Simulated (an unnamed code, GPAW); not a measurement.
# Geometry or basis: what sets the conductance of CN in line between two Al chains, part 4 of 4

Aim: the conductance of CN in line between two Al chains after relaxation, and whether geometry, basis or functional moves it most.

GPAW 26.7.0 and the unnamed code; unnamed-code plane waves; relaxation of the junction with the lead ends held (the session's first sound run).

So far, transmission at the Fermi level (one spin): step 3 (plane waves, PBE) 0.736; step 5 (GPAW, szp: basis = "szp(dzp)", PBE, GPAW) 0.801; step 6 (minimal basis, PBE, GPAW) 0.810; step 7 (LDA in the dzp basis: xc = "LDA") 0.832; step 8 (the structure as built: geometry = "as built", PBE, GPAW) 1.98.

**11. Mixing 0.25**

Mixing changes the road to self-consistency, not its end. The mixing history changes the road to self-consistency, not its end.

This step: GPAW LCAO, PAW setups; Landauer transmission from Green's functions with principal layers (ASE), zero bias (GPAW 26.7.0).

The input, run.py:

```python
import json
import numpy as np
from ase import Atoms
from ase.transport.calculators import TransportCalculator
from gpaw import GPAW, FermiDirac
from gpaw.lcao.tools import get_lcao_hamiltonian
from scipy.linalg import eigh

# The junction with lead layers at both ends, along the third cell vector
device = Atoms(
    ['Al', 'Al', 'Al', 'Al', 'Al', 'Al', 'Al', 'C', 'N', 'Al', 'Al', 'Al', 'Al', 'Al', 'Al', 'Al'],
    positions=[
        [4.50000, 4.50000, 1.20000],
        [4.50000, 4.50000, 3.60000],
        [4.50000, 4.50000, 6.00000],
        [4.50000, 4.50000, 8.40000],
        [4.50000, 4.50000, 10.80000],
        [3.95266, 4.04628, 13.30209],
        [5.15009, 4.81155, 15.48469],
        [4.49262, 4.43219, 17.37654],
        [4.45457, 4.42767, 18.56953],
        [4.11946, 4.96996, 20.38034],
        [4.85030, 3.66443, 22.60587],
        [4.50000, 4.50000, 25.06670],
        [4.50000, 4.50000, 27.46670],
        [4.50000, 4.50000, 29.86670],
        [4.50000, 4.50000, 32.26670],
        [4.50000, 4.50000, 34.66670]],
    cell=[[9.0, 0.0, 0.0], [0.0, 9.0, 0.0], [0.0, 0.0, 35.8667]],
    pbc=True)

# One principal layer of the lead: the first 4 atoms of the device
lead = Atoms(
    ['Al', 'Al', 'Al', 'Al'],
    positions=[
        [4.50000, 4.50000, 1.20000],
        [4.50000, 4.50000, 3.60000],
        [4.50000, 4.50000, 6.00000],
        [4.50000, 4.50000, 8.40000]],
    cell=[[9.0, 0.0, 0.0], [0.0, 9.0, 0.0], [0.0, 0.0, 9.6]],
    pbc=True)

settings = dict(mode='lcao', basis='dzp', xc='PBE', h=0.18,
                occupations=FermiDirac(0.1), maxiter=250,
                mixer=dict(beta=0.25, nmaxold=5, weight=100.0),
                convergence=dict(density=0.0001))
energies = np.arange(-2, 2 + 1e-9, 0.025)
eta = 0.0001
n1, n2 = 1, 1
# k and -k transmit alike, so half of the mesh across the current serves
mesh = [(i, j) for i in range(n1) for j in range(n2) if (i, j) <= (-i % n1, -j % n2)]
weights = np.array([1 if (i, j) == (-i % n1, -j % n2) else 2 for i, j in mesh]) / (n1 * n2)

# [... helper functions left out ...]
fermi_lead = ground_state(lead, (1, 1, 12), 'lead.txt')
fermi_device = ground_state(device, (1, 1, 2), 'device.txt')
# [... loop over the mesh left out, but for ...]
        # Shift the lead onto the potential of the device's first layer
        shift = ((H[:, 0, 0] - H0[:, 0, 0]) / S0[0, 0]).real.mean()
# [...]
kT = 8.617333e-5 * 300
bias = [0.1, 0.2, 0.5, 1.0, 1.5, 2.0]
# [... integrals and printing left out ...]
```

Started as:

```
$ OMP_NUM_THREADS=1 OPENBLAS_NUM_THREADS=1 python run.py
```

The log of the run:

```text
basis functions: device 208, principal layer 52
Fermi level: lead -3.1259 eV, device -3.0052 eV; lead shifted by 0.0119 eV
largest coupling past the next layer 1.29e-15 eV, largest misfit of the first layer 0.039 eV
  E-E_F (eV)   T (one spin)  channels
    -2.000    1.2568e-01    1.0000
    -1.975    1.1860e-01    1.0000
    -1.950    1.1118e-01    1.0000
    -1.925    1.0353e-01    1.0000
    -1.900    9.5766e-02    1.0000
    -1.875    8.7989e-02    1.0000
    -1.850    8.0308e-02    1.0000
    -1.825    7.2817e-02    1.0000
    -1.800    6.5596e-02    1.0000
    -1.775    5.8713e-02    1.0000
    -1.750    5.2221e-02    1.0000
    -1.725    4.6157e-02    1.0000
    -1.700    4.0543e-02    1.0000
    -1.675    3.5390e-02    1.0000
    -1.650    3.0696e-02    1.0000
    -1.625    2.6450e-02    1.0000
[...]
1.825    1.4640e+00    3.0000
     1.850    1.4514e+00    3.0000
     1.875    1.4374e+00    3.0000
     1.900    1.4220e+00    3.0000
     1.925    1.4052e+00    3.0000
     1.950    1.3871e+00    3.0000
     1.975    1.3677e+00    3.0000
     2.000    1.3472e+00    3.0000
conductance at 300 K: 0.75916 G0 a cell; thermopower -28.08 uV/K
current from the zero-bias T(E) at 0.1 V: 5.8742 uA
current from the zero-bias T(E) at 0.2 V: 11.706 uA
current from the zero-bias T(E) at 0.5 V: 28.876 uA
current from the zero-bias T(E) at 1.0 V: 58.495 uA
current from the zero-bias T(E) at 1.5 V: 91.08 uA
current from the zero-bias T(E) at 2.0 V: 125 uA
```

Numbers from this step:

| Quantity | Value |
| --- | --- |
| conductance | 0.7592 G₀ |
| thermopower | -28.08 μV/K |
| largest coupling past the next principal layer | 1.29e-15 eV |
| largest misfit of the first principal layer | 0.03878 eV |
| shift that aligns the lead | 0.01189 eV |
| transmission at the Fermi level (one spin) | 0.7627 |

One spin. The transmission, zone mean by energy, zero at the Fermi level:

| energy (eV) | transmission, zone mean |
| --- | --- |
| -2.0000 | 0.126 |
| -1.7500 | 0.0522 |
| -1.5000 | 0.0112 |
| -1.2500 | 4.0e-10 |
| -1.0000 | 9.0e-12 |
| -0.7500 | 1.8e-10 |
| -0.5000 | 6.1e-12 |
| -0.2500 | 0.103 |
| 0.0000 | 0.763 |
| 0.2500 | 1.36 |
| 0.5000 | 1.60 |
| 0.7500 | 1.75 |
| 0.8500 | 1.77 |
| 1.0000 | 1.70 |
| 1.2500 | 1.57 |
| 1.5000 | 1.53 |
| 1.7500 | 1.49 |
| 2.0000 | 1.35 |

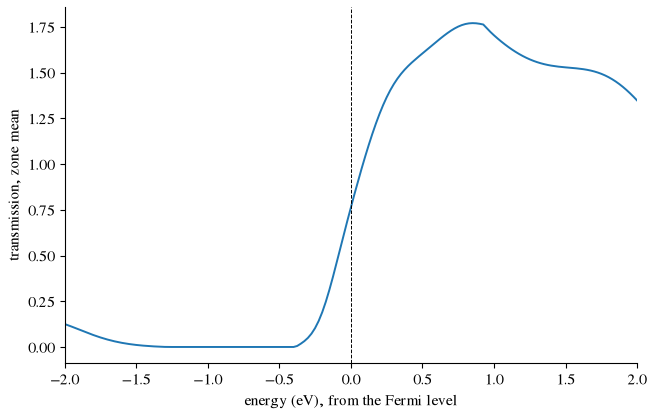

Transmission, zone mean, plotted against energy.

Crossings of the lead's bands, unfolded to its shortest repeat. Table of open channels, zone mean by energy, zero at the Fermi level:

| energy (eV) | open channels, zone mean |
| --- | --- |
| -2.0000 | 1 |
| -1.7500 | 1 |
| -1.5000 | 1 |
| -1.2500 | 0 |
| -1.0000 | 0 |
| -0.7500 | 0 |
| -0.5000 | 0 |
| -0.2500 | 2 |
| 0.0000 | 2 |
| 0.2500 | 2 |
| 0.5000 | 2 |
| 0.7500 | 2 |
| 1.0000 | 3 |
| 1.2500 | 3 |
| 1.5000 | 3 |
| 1.7500 | 3 |
| 2.0000 | 3 |

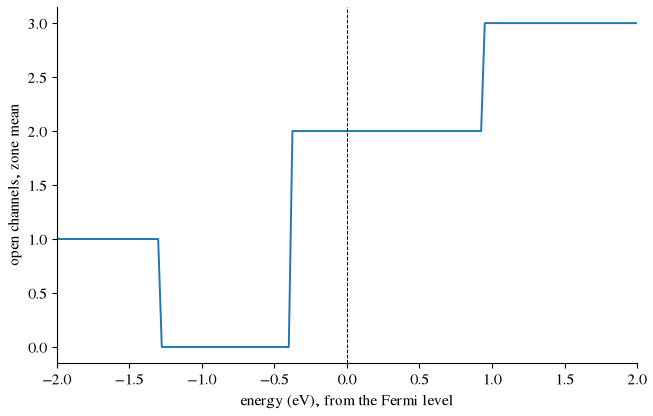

Open channels, zone mean, plotted against energy.

Not self-consistent under bias; the bias window is split evenly. Table of current through one cell, from the zero-bias transmission by bias:

```csv
bias (V),"current through one cell, from the zero-bias transmission (μA)"
0.100,5.87
0.200,11.7
0.500,28.9
1.000,58.5
1.500,91.1
2.000,125
```

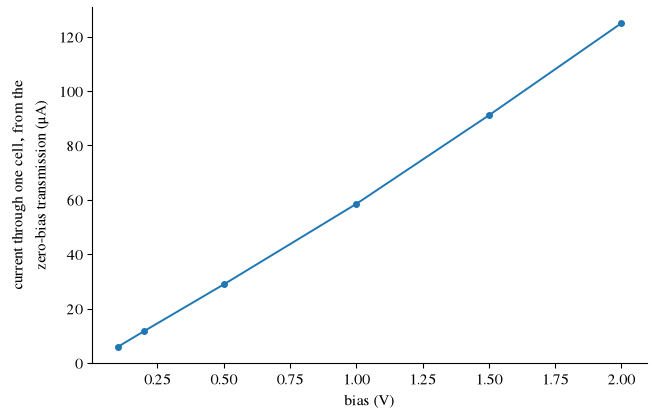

Current through one cell, from the zero-bias transmission, plotted against bias.

Table of transmission of the three most open eigenchannels by energy, zero at the Fermi level:

| energy (eV) | channel 1 | channel 2 | channel 3 |
| --- | --- | --- | --- |
| -2.0000 | 0.126 | 0 | 0 |
| -1.7500 | 0.0522 | 0 | 0 |
| -1.5000 | 0.0112 | 0 | 0 |
| -1.2500 | 4.0e-10 | 0 | 0 |
| -1.0000 | 9.0e-12 | 0 | 0 |
| -0.7500 | 1.8e-10 | 0 | 0 |
| -0.5000 | 5.2e-12 | 0 | 0 |
| -0.2500 | 0.0608 | 0.0423 | 0 |
| 0.0000 | 0.469 | 0.293 | 0 |
| 0.2500 | 0.741 | 0.623 | 0 |
| 0.5000 | 0.837 | 0.768 | 0 |
| 0.7500 | 0.912 | 0.840 | 2.3e-12 |
| 1.0000 | 0.896 | 0.807 | 6.6e-4 |
| 1.2500 | 0.841 | 0.726 | 0.00498 |
| 1.5000 | 0.784 | 0.731 | 0.0133 |
| 1.7500 | 0.790 | 0.681 | 0.0217 |
| 2.0000 | 0.784 | 0.541 | 0.0224 |

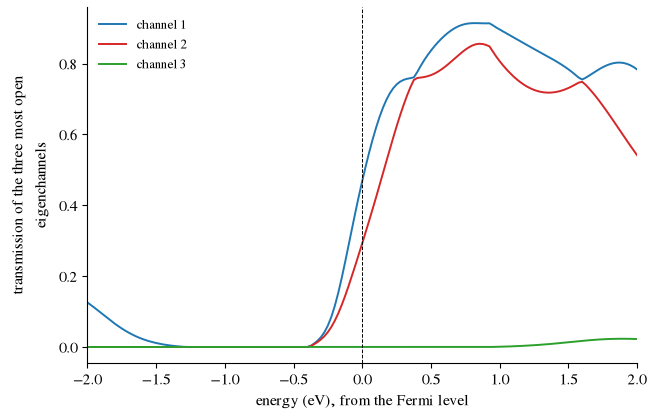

Transmission of the three most open eigenchannels against energy.

The conductance equals that of the dzp run to 0.2 %.

**12. Outcome**

```
conductance                                        : 0.758 G₀
transmission at the Fermi level, mean of the spins : 0.761
thermopower                                        : -28.1 μV/K
open channels of the lead there                    : 2
```

In the dzp basis the junction conducts 0.758 G₀ at 300 K, with T = 0.761 a spin at the Fermi level; the sz basis reaches that conductance within 10 %. Relaxation moved atoms by up to 0.91 Å and took the conductance from 1.97 to 0.758 G₀, as a ratio a larger change than the step from dzp to the minimal basis. Plane waves (PBE) give T = 0.736 there. The scatterer reflects about 62 % of the incoming channels at the Fermi level. At the Fermi level two eigenchannels carry the current (0.47 and 0.29). The negative thermopower says that the thermally weighted transmission is larger above the Fermi level, as for electron-like transport. Measured against the first run (pw-pbe), the nearest curve is that of dzp (r.m.s. 0.058) and the farthest that of asbuilt (0.61). Wall time: 38 s (pw-pbe), on a shared host; the plane-wave run used 4 threads. The leads kept an estimated spacing and the cell its length, so the junction may be under some tension or compression. The run had no spin polarisation, so a magnetic state, which chains and small molecules with open shells often have, wasn't tested. An evenly spaced straight chain is an idealisation: free chains tend to dimerise, zigzag or, where a band edge lies near the Fermi level, turn magnetic. The currents use the zero-bias T(E) throughout, which holds only while the bias is small against the distance to the nearest feature.

[Logs are printed without paths, hosts, clocks, repeated set-up lines and the standing remarks that a program may print on its own settings, such as how far it seeks lower states.]

[Hosts, paths, dates, database ids (printed as entryN), source tags and the programs' standing remarks are cut or masked in the printed files.]
